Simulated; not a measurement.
Input file:

```
crystal:
  periodic: [false, false, false]
  atoms:
    - {symbol: Zr, position_ang: [-0.306641, 0.846727, -1.204286]}
    - {symbol: S, position_ang: [-0.799627, 0.739116, 1.169594]}
    - {symbol: C, position_ang: [0.234861, -0.788029, 1.321245]}
    - {symbol: H, position_ang: [-0.409351, -1.636719, 1.616105]}
    - {symbol: H, position_ang: [1.009919, -0.615925, 2.090560]}
    - {symbol: H, position_ang: [0.762137, -1.071110, 0.382346]}
    - {symbol: F, position_ang: [1.594255, 0.932578, -1.418559]}
    - {symbol: F, position_ang: [-1.177949, 2.374405, -1.943971]}
    - {symbol: F, position_ang: [-0.907615, -0.781043, -2.013045]}
basis:
  gaussian: {orbitals: def2-TZVP, initial_orbitals: start.molden}
hamiltonian: {xc: pbe0, dispersion: d4}
scf: {omitted_lower_state_checks: [starts]}
output: {orbitals: {seedname: orbitals}}
```

Run with:

```sh
dft run in.yaml --threads 2 --pin off --events-out ev --progress --plain --max-ram 32768MiB --backend cpu
```

Geometry: PBE-D4/def2-SVP; core potentials replace the inner electrons of Zr.

Level of theory: RKS PBE0-D4/def2-TZVP.

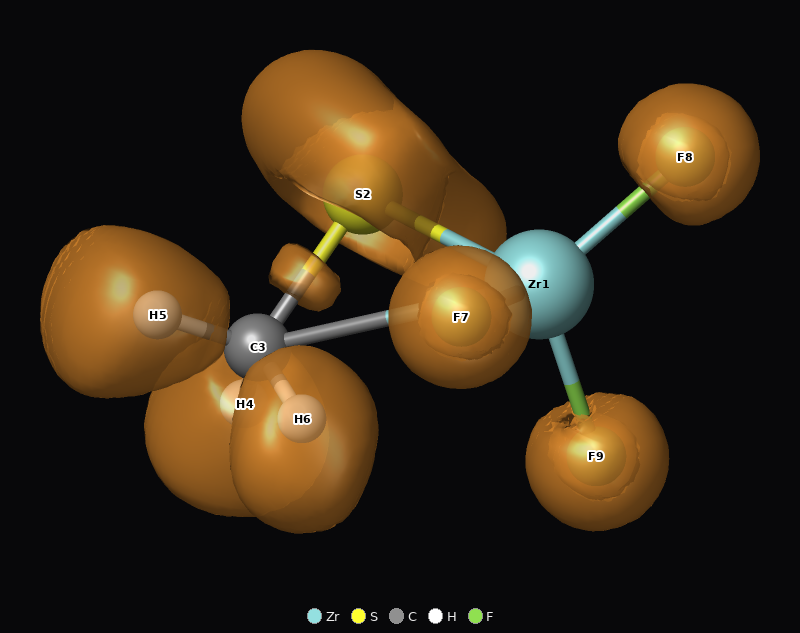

CH3F3SZr. Isosurface of the ELF at 0.8 (orange), seen at a tilt. Only the valence region is drawn (cores and ρ < 0.01 e/Å³ removed).

Identify the bonds, lone pairs and shells in this picture.

Answer. At this value the surface marks out one region between bonded C–S atoms (shared pairs), three regions around hydrogen nuclei, three regions wrapped around F (the valence shell of each) and one region wrapped around S (its valence shell). Along the contacts the grid gives the following. C–S (1.85 Å): the ELF peaks at about 0.90 between the atoms, as expected for localised, covalent bonding. Zr–F (1.91 Å): the ELF peaks at about 0.85 in the valence shell of F, 0.5 Å from its nucleus, and drops to about 0.25 between the two atoms.
